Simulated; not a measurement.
# Layer-resolved density of states of CN/Hf(0001)

The density of states of CN/Hf(0001), projected onto the atoms of each layer (PBE, 6 × 6 k-points in the plane). Symbols along the top name the layers, the dashed line is the Fermi level. The brightest or darkest 1 % of values share one colour.

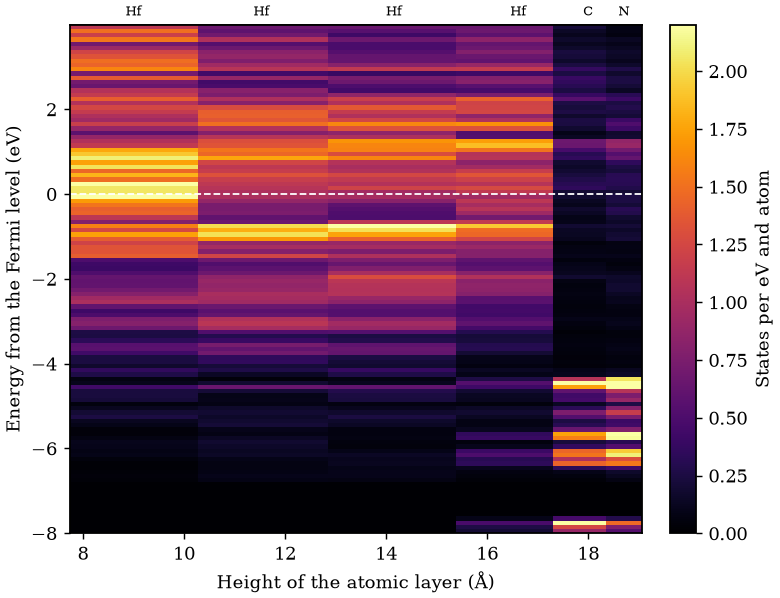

The filled N states in this window gather around −4.7 eV: 41 % of them lie within 0.75 eV of it. Within 1 eV of the Fermi level the Hf layer at 9.0 Å has the most states, 1.69 per eV and atom, and the C layer at 18.0 Å the fewest, 0.20. There is one CN to 17.7 Å² of surface. CN sits on the upper face alone, in fcc hollows; whether it would rather sit elsewhere isn't told here. The lower face is bare. Spin–orbit coupling is left out.

Values given without a source come from calculations.

Cost of the run (relaxation of atoms and DOS, PBE, Hf8CN, 20 atoms, k-mesh 6×6×1, cutoff 420 eV): 34 min of wall time on 4 threads of Arm Neoverse V2, shared host.
